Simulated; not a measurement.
**Dielectric response of Li2Se (110) films**

Aim: the electronic and static ε of antifluorite Li2Se (110) from films of several thicknesses in a field.

Main program and level: unnamed code; plane-wave DFT, PBEsol, built-in PAW.

### Step 1. Set-up

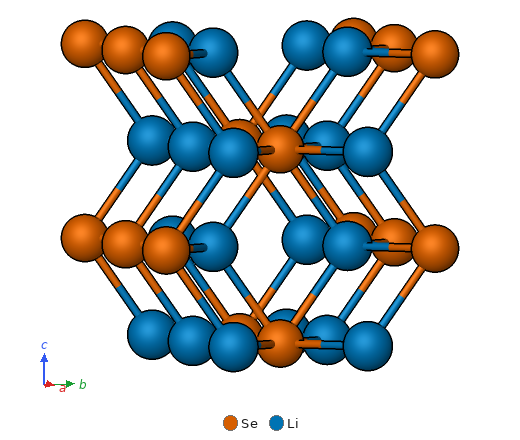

Start, viewed from the side, with the c axis up; selenium orange, lithium blue. 2×1×1 cells are drawn. Some periodic images of atoms are drawn too.

The cell holds 12 atoms: 4 Se and 8 Li. Cell: a = 4.243 Å, b = 6.000 Å, c = 24.364 Å, α = 90.0°, β = 90.0°, γ = 90.0°. It derives from Li2Se (antifluorite Li2Se). Vacuum lies along c.

### Step 2. Relaxing the slab, 12 atoms, units 4

The structure is relaxed first, because levels and dipoles at a surface follow the positions of the outer atoms.

input.yaml reads:

```yaml
crystal:
  lattice:
    - [4.24264069, 0.0, 0.0]
    - [0.0, 6.0, 0.0]
    - [0.0, 0.0, 24.3639610307]
  atoms:
    - { symbol: Se, position: [0.5, 0.5, 0.3693980625] }
    - { symbol: Li, position: [0.0, 0.75, 0.3693980625] }
    - { symbol: Li, position: [0.0, 0.25, 0.3693980625] }
    - { symbol: Se, position: [0.0, 0.0, 0.4564660208] }
    - { symbol: Li, position: [0.5, 0.25, 0.4564660208] }
    - { symbol: Li, position: [0.5, 0.75, 0.4564660208] }
    - { symbol: Se, position: [0.5, 0.5, 0.5435339792] }
    - { symbol: Li, position: [0.0, 0.75, 0.5435339792] }
    - { symbol: Li, position: [0.0, 0.25, 0.5435339792] }
    - { symbol: Se, position: [0.0, 0.0, 0.6306019375] }
    - { symbol: Li, position: [0.5, 0.25, 0.6306019375] }
    - { symbol: Li, position: [0.5, 0.75, 0.6306019375] }
kpoints:
  mp_grid: { grid: [6, 6, 1] }
hamiltonian:
  xc: pbesol
scf:
  occupations: { method: fixed }
  convergence: { dr2_threshold: 1.0e-09 }
efield:
  axis: 3
  dipole_correction: true
  ramp_position: 0.97
  ramp_width: 0.06
relax:
  f_tol: 0.003
  max_steps: 100
output:
  eigenvalues: true
  write_potential: true
  write_density: true
  volumetric_format: npy
```

Launch:

```bash
$ dft run input.yaml --threads 4 --pin off --max-ram 12288MiB --backend cpu --events-out ev --progress --plain --runs-dir out
```

Numbers of over 12 decimals in the logs are rounded to 6 here.

Log:

```text
Engine: dft, aarch64-unknown-linux-gnu
Pseudopotentials: kind: paw
Pseudopotential: Se, paw, valence charge 16, recommended cutoff 420 eV (normal), Se.paw
Pseudopotential: Li, paw, valence charge 3, recommended cutoff 420 eV (normal), Li.paw
Functional definition: PBEsol
  exchange = pbesol_x
  correlation = pbesol_c
Crystal: 12 atoms, lattice volume = 620.205 Å³
Basis set: ecut = 420 eV, 12083 PW (Γ), exchange–correlation on 60×90×360 points (8 copies of the dense FFT grid, shifted against one another)
Bands: 56, of which v1, the nominal top of the filled ones, is band 44 counted from 1 (43 counted from 0)
Symmetry: 4 space group operations
k-points: 16 of 36
Non-local potential: Se, projectors of the file, l = 0: 2, l = 1: 2, l = 2: 3, l = 3: 1
Non-local potential: Li, projectors of the file, l = 0: 3, l = 1: 2, l = 2: 1
PAW form: soft (Blöchl's): semilocal exchange-correlation on the pseudo side does not see the compensation charge
PAW frozen core: Se, regenerated for the run's functional, and the local potential with it (the file was generated under x = pbe(κ = 0.804, μ = 0.219515), c = pbe(β = 0.066725))
PAW one-centre angular grid: Se, 590 points (default); XC on 64 Gauss nodes
PAW one-centre angular grid: Li, 110 points (default); XC on 64 Gauss nodes
Initial density: superposition of atomic densities (neutral atoms: chi_scale 0, normalization atom), corrected by the library's trained network
Initial wavefunctions: pseudopotential atomic-orbital guess
Functional: x = pbesol(κ = 0.804, μ = 0.123457), c = pbesol(β = 0.046)
SCF iter   1: F=—  HF=-23334.062315 eV  |F-HF|=—  |Δ(HF+E_count)|=         —  Δρ=1.08e-3  dr2=4.95e-3  ethr=1.77e-3  p=0.000 e·Å  D=3.92e-15 V/Å  ΔV_dip=-0.00 eV  dr2_dipole=1.26e-10  V_vac-E_F(+/−)=4.86/4.86 eV  ⟨swp⟩=5.4  Hψ=3149  notcnv=0  defer=149
efield: sawtooth ramp at fractional position 0.9700 (set: `efield.ramp_position`, or a place that a band, a saddle search or an elastic batch's reference lends), width 0.0600; the density the first Hamiltonian is built on has a dipole p = 0.000 e·Å; the dipole correction subtracts the counter field D = 3.92e-15 V/Å, which shifts the + side's vacuum level by -0.00 eV against the − side's; the planar-averaged density in the ramp window peaks in size at 1.0e-5 e/Å³
preconditioner: auto → Resta (q_TF=auto, 1.970 Å⁻¹)  ε∞=1.9  [insulator: Δε(μ)=2.588 eV  Ē_g=8.921 eV  n_scr=82 (ndim 8)  ℏωp=8.4 eV  f_vac=0.612  ε∞_Penn≈1.9  vacuum switching on, ρ_ref=5.8e-3 e/Å³]
SCF iter   2: F=—  HF=-23334.059386 eV  |F-HF|=—  |Δ(HF+E_count)|=   2.93e-3  Δρ=5.32e-4  dr2=1.28e-3  ethr=5.62e-6  p=0.000 e·Å  D=1.47e-6 V/Å  ΔV_dip=-0.00 eV  dr2_dipole=6.17e-10  V_vac-E_F(+/−)=4.87/4.87 eV  ⟨swp⟩=3.3  Hψ=1896  notcnv=0  defer=160
density mixer auto → msr1: gapped (density of states about μ 0.02 of a free-electron gas's, 82 screened modes)
SCF iter   3: F=—  HF=-23334.059803 eV  |F-HF|=—  |Δ(HF+E_count)|=   4.17e-4  Δρ=9.89e-5  dr2=1.18e-4  ethr=1.45e-6  p=-0.000 e·Å  D=-9.07e-6 V/Å  ΔV_dip=0.00 eV  dr2_dipole=4.51e-9  V_vac-E_F(+/−)=4.87/4.87 eV  ⟨swp⟩=2.9  Hψ=1246  notcnv=0  defer=160
SCF iter   4: F=—  HF=-23334.059850 eV  |F-HF|=—  |Δ(HF+E_count)|=   4.72e-5  Δρ=4.52e-5  dr2=1.90e-5  ethr=1.34e-7  p=0.000 e·Å  D=7.12e-6 V/Å  ΔV_dip=-0.00 eV  dr2_dipole=2.31e-9  V_vac-E_F(+/−)=4.88/4.88 eV  ⟨swp⟩=2.0  Hψ=1534  notcnv=0  defer=160
SCF iter   5: F=—  HF=-23334.059863 eV  |F-HF|=—  |Δ(HF+E_count)|=   1.21e-5  Δρ=1.29e-5  dr2=3.70e-6  ethr=2.16e-8  p=-0.000 e·Å  D=-8.58e-6 V/Å  ΔV_dip=0.00 eV  dr2_dipole=3.40e-9  V_vac-E_F(+/−)=4.88/4.88 eV  ⟨swp⟩=2.0  Hψ=994  notcnv=0  defer=157
SCF iter   6: F=—  HF=-23334.059896 eV  |F-HF|=—  |Δ(HF+E_count)|=   3.32e-5  Δρ=3.51e-6  dr2=1.06e-7  ethr=4.21e-9  p=0.000 e·Å  D=2.92e-6 V/Å  ΔV_dip=-0.00 eV  dr2_dipole=3.72e-10  V_vac-E_F(+/−)=4.88/4.88 eV  ⟨swp⟩=2.0  Hψ=1424  notcnv=0  defer=141
SCF iter   7: F=—  HF=-23334.059896 eV  |F-HF|=—  |Δ(HF+E_count)|=   1.97e-7  Δρ=1.27e-6  dr2=1.56e-8  ethr=1.21e-10  p=-0.000 e·Å  D=-3.18e-6 V/Å  ΔV_dip=0.00 eV  dr2_dipole=4.85e-10  V_vac-E_F(+/−)=4.88/4.88 eV  ⟨swp⟩=2.0  Hψ=1514  notcnv=0  defer=142
SCF iter   8: F=—  HF=-23334.059896 eV  |F-HF|=—  |Δ(HF+E_count)|=   2.39e-8  Δρ=3.30e-7  dr2=2.34e-9  ethr=1.77e-11  p=0.000 e·Å  D=3.22e-6 V/Å  ΔV_dip=-0.00 eV  dr2_dipole=4.50e-10  V_vac-E_F(+/−)=4.88/4.88 eV  ⟨swp⟩=2.0  Hψ=1020  notcnv=0  defer=142
iter 9 did not close the SCF: its close was put off until two iterations running show no level that it waits for move by more than its bar (scf_convergence_deferred on its scf_iter line)
SCF iter   9: F=-23334.059896 eV  HF=-23334.059896 eV  |F-HF|=1.49e-10  |Δ(HF+E_count)|=  8.29e-10  Δρ=1.33e-7  dr2=3.97e-10  ethr=1.14e-12  p=-0.000 e·Å  D=-1.61e-6 V/Å  ΔV_dip=0.00 eV  dr2_dipole=1.22e-10  V_vac-E_F(+/−)=4.88/4.88 eV  ⟨swp⟩=30.5  Hψ=7393  notcnv=0
iter 10 did not close the SCF: its close was put off until two iterations running show no level that it waits for move by more than its bar (scf_convergence_deferred on its scf_iter line)
SCF iter  10: F=-23334.059896 eV  HF=-23334.059896 eV  |F-HF|=1.16e-10  |Δ(HF+E_count)|=  3.31e-10  Δρ=5.08e-8  dr2=1.84e-11  ethr=1.00e-12  p=0.000 e·Å  D=1.09e-7 V/Å  ΔV_dip=-0.00 eV  dr2_dipole=5.15e-13  V_vac-E_F(+/−)=4.88/4.88 eV  ⟨swp⟩=5.6  Hψ=4324  notcnv=0
SCF iter  11: F=-23334.059896 eV  HF=-23334.059896 eV  |F-HF|=4.37e-11  |Δ(HF+E_count)|=  9.09e-11  Δρ=1.52e-8  dr2=2.71e-12  ethr=1.00e-12  p=-0.000 e·Å  D=-5.36e-8 V/Å  ΔV_dip=0.00 eV  dr2_dipole=1.37e-13  V_vac-E_F(+/−)=4.88/4.88 eV  ⟨swp⟩=4.7  Hψ=3652  notcnv=0
SCF 1 converged in 11 iterations: F = -23334.059896 eV  dr2 = 2.71e-12
  greatest PAW one-centre occupation: 1.000 electrons in one spin orbital (limit 2), on the Se atom at site 6 (counted from 0), in its partial waves of l = 2
relax step   1: F+E_penalty+E_count = -23334.05989596 eV  Δ(F+E_penalty+E_count) = +0.000e0 eV  max|allowed force component| = 5.957e-1 eV/Å  Δτ_max = 0.0000 Å  (11 SCF iters, accepted)
Initial density: handed on by an earlier stage of this run
Initial wavefunctions: those handed on with the density
iter 1 solved again at ethr=4.42e-5 eV; its pass at ethr=3.10e-3 eV (dr2=3.89e-2 eV) is discarded
SCF iter   1: F=—  HF=-23334.319442 eV  |F-HF|=—  |Δ(HF+E_count)|=         —  Δρ=2.08e-3  dr2=3.92e-2  ethr=4.42e-5  p=-0.000 e·Å  D=-5.37e-8 V/Å  ΔV_dip=0.00 eV  dr2_dipole=4.33e-13  V_vac-E_F(+/−)=5.03/5.03 eV  ⟨swp⟩=2.1  Hψ=3001  notcnv=0  defer=159
[...]
SCF 3 converged in 9 iterations: F = -23334.368969 eV  dr2 = 4.46e-10
relax step   3: F+E_penalty+E_count = -23334.36896938 eV  Δ(F+E_penalty+E_count) = -2.600e-2 eV  max|allowed force component| = 5.701e-2 eV/Å  Δτ_max = 0.0759 Å  (9 SCF iters, accepted)
[...]
relax step   4: F+E_penalty+E_count = -23334.37154899 eV  Δ(F+E_penalty+E_count) = -2.580e-3 eV  max|allowed force component| = 3.644e-2 eV/Å  Δτ_max = 0.0198 Å  (8 SCF iters, accepted)
[...]
relax step   5: F+E_penalty+E_count = -23334.37186440 eV  Δ(F+E_penalty+E_count) = -3.154e-4 eV  max|allowed force component| = 3.349e-2 eV/Å  Δτ_max = 0.0114 Å  (8 SCF iters, accepted)
SCF iter   1: F=—  HF=-23334.372288 eV  |F-HF|=—  |Δ(HF+E_count)|=         —  Δρ=1.05e-4  dr2=3.91e-4  ethr=4.02e-6  p=-0.000 e·Å  D=-1.62e-7 V/Å  ΔV_dip=0.00 eV  dr2_dipole=2.28e-12  V_vac-E_F(+/−)=5.29/5.29 eV  ⟨swp⟩=3.0  Hψ=1423  notcnv=0  defer=160
efield: sawtooth ramp at fractional position 0.9700 (set: `efield.ramp_position`, or a place that a band, a saddle search or an elastic batch's reference lends), width 0.0600; the density the first Hamiltonian is built on has a dipole p = -0.000 e·Å; the dipole correction subtracts the counter field D = -1.62e-7 V/Å, which shifts the + side's vacuum level by +0.00 eV against the − side's; the planar-averaged density in the ramp window peaks in size at 5.6e-6 e/Å³
preconditioner: auto → Resta (q_TF=auto, 1.970 Å⁻¹)  ε∞=1.9  [insulator: Δε(μ)=3.167 eV  Ē_g=9.123 eV  n_scr=82 (ndim 8)  ℏωp=8.4 eV  f_vac=0.626  ε∞_Penn≈1.9  vacuum switching on, ρ_ref=6.0e-3 e/Å³]
SCF iter   2: F=—  HF=-23334.372206 eV  |F-HF|=—  |Δ(HF+E_count)|=   8.26e-5  Δρ=4.39e-5  dr2=1.96e-5  ethr=4.44e-7  p=0.000 e·Å  D=9.25e-8 V/Å  ΔV_dip=-0.00 eV  dr2_dipole=3.09e-14  V_vac-E_F(+/−)=5.27/5.27 eV  ⟨swp⟩=2.0  Hψ=1226  notcnv=0  defer=159  κ⁻¹=1.0e0(r=1)
density mixer auto → broyden: gapped, where msr1 would fit the directions that read negative (density of states about μ 0.01 of a free-electron gas's, 82 screened modes)
SCF iter   3: F=—  HF=-23334.372206 eV  |F-HF|=—  |Δ(HF+E_count)|=   1.56e-7  Δρ=1.93e-5  dr2=3.45e-6  ethr=2.22e-8  p=0.000 e·Å  D=5.16e-8 V/Å  ΔV_dip=-0.00 eV  dr2_dipole=1.16e-13  V_vac-E_F(+/−)=5.28/5.28 eV  ⟨swp⟩=2.0  Hψ=976  notcnv=0  defer=114  κ⁻¹=2.0e-2(r=2)
SCF iter   4: F=—  HF=-23334.372234 eV  |F-HF|=—  |Δ(HF+E_count)|=   2.86e-5  Δρ=5.62e-6  dr2=2.32e-7  ethr=3.92e-9  p=0.000 e·Å  D=1.40e-7 V/Å  ΔV_dip=-0.00 eV  dr2_dipole=9.88e-14  V_vac-E_F(+/−)=5.27/5.27 eV  ⟨swp⟩=2.0  Hψ=988  notcnv=0  defer=112  κ⁻¹=8.7e-4(r=3)
SCF iter   5: F=—  HF=-23334.372235 eV  |F-HF|=—  |Δ(HF+E_count)|=   3.07e-7  Δρ=2.17e-6  dr2=3.19e-8  ethr=2.64e-10  p=0.000 e·Å  D=4.05e-8 V/Å  ΔV_dip=-0.00 eV  dr2_dipole=9.14e-14  V_vac-E_F(+/−)=5.27/5.27 eV  ⟨swp⟩=2.0  Hψ=1035  notcnv=0  defer=112  κ⁻¹=7.7e-5(r=4)
SCF iter   6: F=—  HF=-23334.372235 eV  |F-HF|=—  |Δ(HF+E_count)|=   6.17e-8  Δρ=5.91e-7  dr2=3.13e-9  ethr=3.63e-11  p=0.000 e·Å  D=1.29e-7 V/Å  ΔV_dip=-0.00 eV  dr2_dipole=7.26e-14  V_vac-E_F(+/−)=5.27/5.27 eV  ⟨swp⟩=2.0  Hψ=1000  notcnv=0  defer=112  κ⁻¹=1.7e-5(r=5)
SCF iter   7: F=-23334.372235 eV  HF=-23334.372235 eV  |F-HF|=7.97e-10  |Δ(HF+E_count)|=   9.40e-9  Δρ=1.97e-7  dr2=3.12e-10  ethr=1.14e-12  p=0.000 e·Å  D=6.78e-8 V/Å  ΔV_dip=-0.00 eV  dr2_dipole=2.00e-13  V_vac-E_F(+/−)=5.27/5.27 eV  ⟨swp⟩=14.9  Hψ=5428  notcnv=0
SCF 6 converged in 7 iterations: F = -23334.372235 eV  dr2 = 3.12e-10
relax step   6: F+E_penalty+E_count = -23334.37223479 eV  Δ(F+E_penalty+E_count) = -3.704e-4 eV  max|allowed force component| = 1.057e-3 eV/Å  Δτ_max = 0.0059 Å  (7 SCF iters, accepted)
WARN: The output density's exchange-correlation potential varies sharply where the density is thin. Do not read a vacuum level from v_tot or v_xc, or from such a field of the output density. On a cell that repeats whose density bears no net charge and no dipole along the vacuum's axis use v_es (v_loc + v_h of the components); under efield.dipole_correction with no amplitude use v_es + v_field, which holds any externa [...]
SCF converged after 7 iterations
Stability not checked: this state was not tested for a lower state beside it, because the mixer in use, unlike msr1, does not test its closes by its own steps (another_mixer; see scf.mixing.algorithm and scf.lower_state_search)
Free energy (F): -23334.372235 eV
Harris-Foulkes:  -23334.372235 eV  (|F-HF|=7.97e-10)
Internal energy: -23334.372235 eV  (E = F + TS)
E sigma→0 (E₀):  -23334.372235 eV
Fermi energy:    -2.261857 eV
Dipole field:    D = -0.000000 V/Å  (p = -0.000001 e·Å, saw-weighted, corrected)
Work function:   Φ+ = 5.2740 eV   Φ− = 5.2740 eV
Levels:          The Fermi level and band energies are counted from a zero that moves with the ramp; work functions are not
--- Per-component energies (eV) ---
  E_band       = -2836.100662
  E_kinetic    = 656.081867
  E_local      = -62335.420138  (includes V_loc(G=0)·N_el)
  E_nonlocal   = -2638.720517
  E_hartree    = 30604.302422
  E_xc         = -502.132091
  E_vxc        = -507.714555  (∫ρ·V_xc dr)
  E_paw        = -7626.602000  (= ΣΔE_a)
  E_vpaw       = 781.070928  (= ΣTr[D̂ρ^β])
  E_aug_tail   = -0.001993  (compensation charges beyond the density's cutoff)
  E_efield     = 0.000000  (sawtooth field / dipole correction)
  E_vefield    = 0.000000  (∫n·V_field dr)
  E_ewald      = 18504.086414
  E_core_change = 4.033802  (= ΣΔE_core)
  E_smearing   = -0.000000  (= −TS)
  E_closure    = -0.000000  (closes the sum)
  Σ components = -23334.372235   (vs F -23334.372235, Δ=0.00e0)
--- Forces (eV/Å), atoms counted from 1 ---
  atom   1  Se    -0.00000000     0.00000000     0.00105669
  atom   2  Li    -0.00000000     0.00056315    -0.00046135
  atom   3  Li     0.00000000    -0.00056315    -0.00046135
  atom   4  Se     0.00000000     0.00000000    -0.00043139
  atom   5  Li    -0.00000000    -0.00059982    -0.00035055
  atom   6  Li     0.00000000     0.00059982    -0.00035055
  atom   7  Se    -0.00000000    -0.00000000     0.00043278
  atom   8  Li    -0.00000000    -0.00059964     0.00035007
  atom   9  Li     0.00000000     0.00059964     0.00035007
  atom  10  Se     0.00000000     0.00000000    -0.00105643
  atom  11  Li    -0.00000000     0.00056332     0.00046114
  atom  12  Li     0.00000000    -0.00056332     0.00046114
  max |Σ_I F_I| component: 2.58e-7 eV/Å
--- Band table (eV; the first three rows and the last of 16) ---
  k-point 0: bands = [... 40 lower, -2.6643, -2.4860, -2.3156, -2.2619, 0.9027, 1.1290, 1.6855, 2.3556, ... 8 higher]
  k-point 1: bands = [... 40 lower, -2.5242, -2.4685, -2.4181, -2.3739, 1.1757, 1.2309, 1.7716, 2.3444, ... 8 higher]
  k-point 2: bands = [... 40 lower, -2.6534, -2.6312, -2.5313, -2.4028, 1.5289, 1.6453, 2.0662, 2.3762, ... 8 higher]
  k-point 15: bands = [... 40 lower, -2.7958, -2.7958, -2.4987, -2.4987, 2.5526, 2.5526, 2.7833, 2.7833, ... 8 higher]
--- Relaxed structure (6 steps of the walk, 6 accepted, 0 SCFs on fresh bases) ---
  F+E_penalty+E_count = -23334.37223479 eV   max|allowed force component| = 1.057e-3 eV/Å
  atoms:
    - { symbol: Se, position: [0.500000, 0.5, 0.372904] }
    - { symbol: Li, position: [-2.1700469959144137e-19, 0.722052, 0.376961] }
    - { symbol: Li, position: [-4.605049894109789e-18, 0.277948, 0.376961] }
    - { symbol: Se, position: [5.18009762122828e-19, -8.191749747667924e-19, 0.454841] }
    - { symbol: Li, position: [0.500000, 0.251717, 0.457243] }
    - { symbol: Li, position: [0.500000, 0.748283, 0.457243] }
    - { symbol: Se, position: [0.500000, 0.5, 0.545159] }
    - { symbol: Li, position: [1.13011685622805e-19, 0.751717, 0.542757] }
    - { symbol: Li, position: [3.8259392930789594e-19, 0.248283, 0.542757] }
    - { symbol: Se, position: [1.1177680126105646e-18, -8.191749747668219e-19, 0.627096] }
    - { symbol: Li, position: [0.500000, 0.222052, 0.623039] }
    - { symbol: Li, position: [0.500000, 0.777948, 0.623039] }
```

Run time: 1.7 min. Hardware: 4 threads of Arm Neoverse V1, shared host; peak memory 1.3 GiB.

Step by step:

| step | energy less that of the first step (eV) | largest force component (eV/Å) |
| --- | --- | --- |
| 1 | 0.0000 | 0.5957 |
| 2 | -0.2831 | 0.1138 |
| 3 | -0.3091 | 0.0570 |
| 4 | -0.3117 | 0.0364 |
| 5 | -0.3120 | 0.0335 |
| 6 | -0.3123 | 0.0011 |

Forces are held to the 4 operations that the run works with; a distortion that breaks them can't arise in this run.

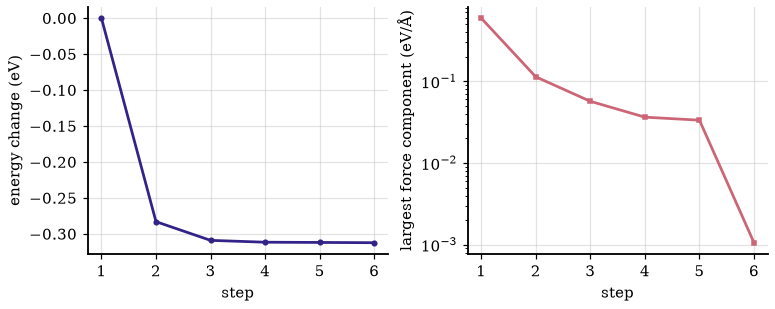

Energy and largest force along the relaxation.

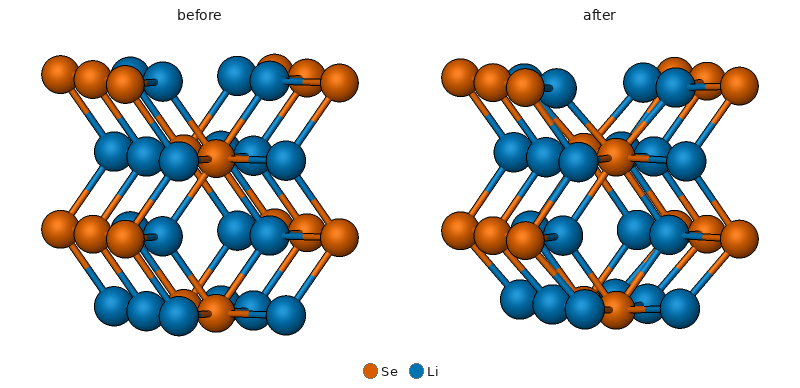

Before and after, at one scale.

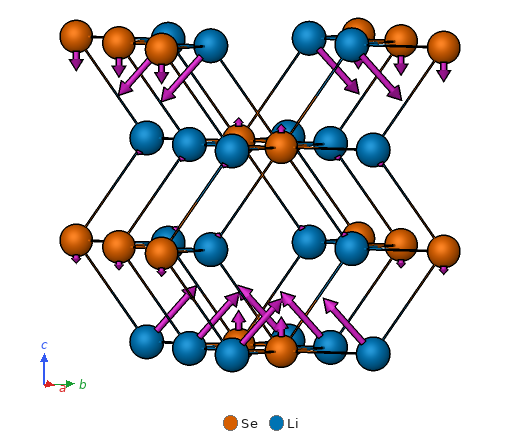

Displacements in the relaxation, exaggerated; the longest in the cell stands for 0.25 Å. 2×1×1 cells are drawn. Some periodic images of atoms are drawn too.

The atoms that moved most (Å):

| atom | dx | dy | dz | length |
| --- | --- | --- | --- | --- |
| Li11 | 0.000 | -0.168 | -0.184 | 0.249 |
| Li12 | 0.000 | 0.168 | -0.184 | 0.249 |
| Li2 | 0.000 | -0.168 | 0.184 | 0.249 |
| Li3 | 0.000 | 0.168 | 0.184 | 0.249 |
| Se1 | 0.000 | 0.000 | 0.085 | 0.085 |
| Se10 | 0.000 | 0.000 | -0.085 | 0.085 |
| Se4 | 0.000 | 0.000 | -0.040 | 0.040 |
| Se7 | 0.000 | 0.000 | 0.040 | 0.040 |

This step gave:

```
gap on the k-mesh             : 3.165 eV
dipole along the normal       : -9.38e-7 e·Å
ionisation energy, upper face : 5.274 eV
electron affinity, upper face : 2.110 eV
```

Running mean over 2.121 Å of the planar mean; the ramp of the sawtooth is left out. The electron's electrostatic potential energy less the highest filled level by z:

| z (Å) | electron's electrostatic potential energy less the highest filled level (eV) |
| --- | --- |
| 3 | 5.27 |
| 4 | 5.27 |
| 5 | 5.27 |
| 6 | 5.25 |
| 7 | 4.98 |
| 8 | 2.67 |
| 9 | 0.0502 |
| 10 | -0.472 |
| 11 | -0.139 |
| 12 | -0.0464 |
| 13 | -0.0462 |
| 14 | -0.447 |
| 15 | -0.201 |
| 16 | 1.37 |
| 17 | 4.50 |
| 18 | 5.22 |
| 19 | 5.27 |
| 20 | 5.27 |
| 21 | 5.27 |

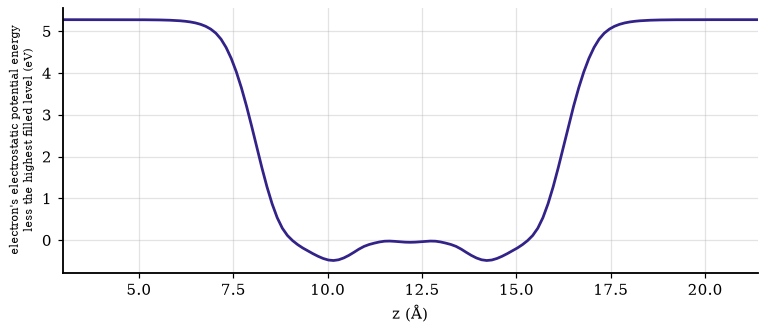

Electron's electrostatic potential energy less the highest filled level against z.

The relaxation took 6 steps and lowered the energy by 0.31 eV; the largest force on the free atoms ends at 0.0011 eV/Å.

The gap is 3.16 eV, with the valence edge 5.27 eV and the conduction edge 2.11 eV under the upper vacuum level.

(Part 1 of 4 ends here.)

[Logs are printed without paths, hosts, clocks, repeated set-up lines and the standing remarks that a program may print on its own settings, such as how far it seeks lower states.]

[Hosts, paths, dates, database ids (printed as entryN), source tags and the programs' standing remarks are cut or masked in the printed files.]

[Maps of the electrostatic potential energy from the program leave out the sawtooth potential of an applied field or a dipole correction, so their vacuum need not be flat; planar profiles and work functions include it.]
